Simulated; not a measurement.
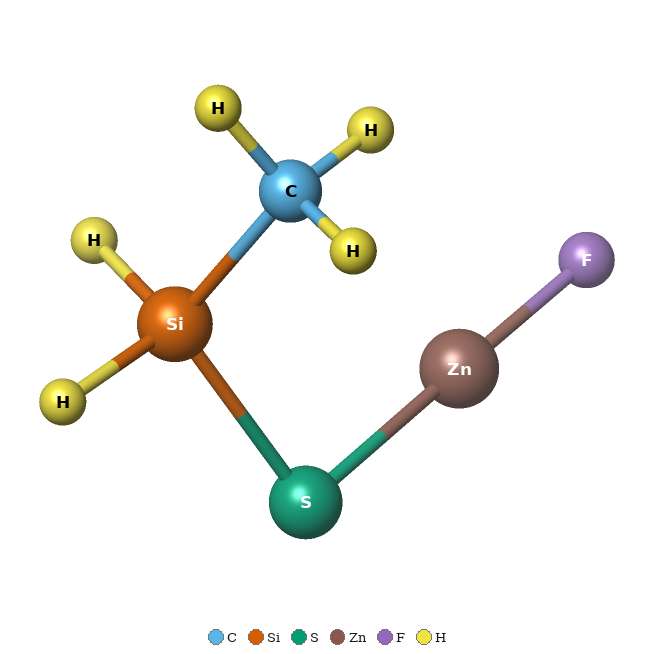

The structure as it stands in the input.

The calculation was set up as follows.

```yaml
crystal:
  periodic: [false, false, false]
  atoms:
    - {symbol: C, position_ang: [-1.218948, -0.138008, 0.618241]}
    - {symbol: Si, position_ang: [0.254281, -1.096795, -0.007182]}
    - {symbol: S, position_ang: [2.108336, -0.062240, 0.308272]}
    - {symbol: Zn, position_ang: [1.659774, 1.717495, -0.783140]}
    - {symbol: F, position_ang: [1.296592, 3.184194, -1.662320]}
    - {symbol: H, position_ang: [-1.366815, 0.785368, 0.051432]}
    - {symbol: H, position_ang: [-1.090727, 0.123307, 1.670595]}
    - {symbol: H, position_ang: [-2.128044, -0.737695, 0.518334]}
    - {symbol: H, position_ang: [0.074085, -1.403871, -1.451624]}
    - {symbol: H, position_ang: [0.411475, -2.371756, 0.737393]}
basis:
  gaussian: {orbitals: "6-31G*"}
hamiltonian: {xc: {name: BLYP}}
md: {timestep: 1 fs, n_steps: 50, ensemble: nvt_langevin, temperature: 1500, initial_velocities: maxwell_boltzmann, friction: 0.01, seed: 961}
```

Command:

```sh
dft run in.yaml --threads 4 --pin off --events-out ev --progress --plain --max-ram 10444MiB
```

Output (its end):

```
mean field -70960.38422751 eV, -2607.7460216850 hartree, gradient 1.1e-5 eV, S^2 0.000000; 1 other end points of the search recorded, 0 dependent functions left out
the calculation of the forces begins
reference -70960.38461362 eV, -2607.7460358742 hartree; 40, 40 occupied and 74, 74 virtual orbitals, 1317 factors
md step    50: t =    50.00 fs  T =   741.4 K  F+E_penalty+E_count = -70960.38422751 eV  E_kin = 0.958307 eV  (31 SCF iters)
Total energy: -70960.38461362 eV, -2607.7460358742 hartree
Atom 0 at    -1.313062    -0.084154     0.614475 Å, force    -2.605105     0.398327    -2.546977 eV/Å
Atom 1 at     0.118299    -1.328150     0.152146 Å, force     0.878171     4.771912     3.397356 eV/Å
Atom 2 at     2.116378    -0.087346     0.010699 Å, force    -0.312987    -1.872367     0.610465 eV/Å
Atom 3 at     1.855299     1.800757    -0.784578 Å, force    -0.474948    -0.395584     0.021754 eV/Å
Atom 4 at     1.282685     3.096225    -1.710957 Å, force    -0.173843     1.085529    -0.550479 eV/Å
Atom 5 at    -1.586247     0.757368    -0.264601 Å, force     0.424179    -2.270728     1.807889 eV/Å
Atom 6 at    -1.277951     0.555126     1.514536 Å, force     0.703520    -0.507391     0.128730 eV/Å
Atom 7 at    -2.269742    -0.802087     0.785564 Å, force     1.550298     1.566589    -0.530837 eV/Å
Atom 8 at     0.013865    -2.082167    -0.980815 Å, force    -0.444376    -1.781497    -2.255299 eV/Å
Atom 9 at     0.183731    -1.880626     1.520789 Å, force     0.455090    -0.994790    -0.082601 eV/Å
Dipole moment:    -0.343408    -0.331461     0.150392 e Å
```

Self-consistency was reached.

Run time: the calculation behind this (10 atoms in its input) took 70 s (wall time) on 4 threads of Intel Xeon Platinum 8175M. The host was shared, so the time is rough. The program was a development build.
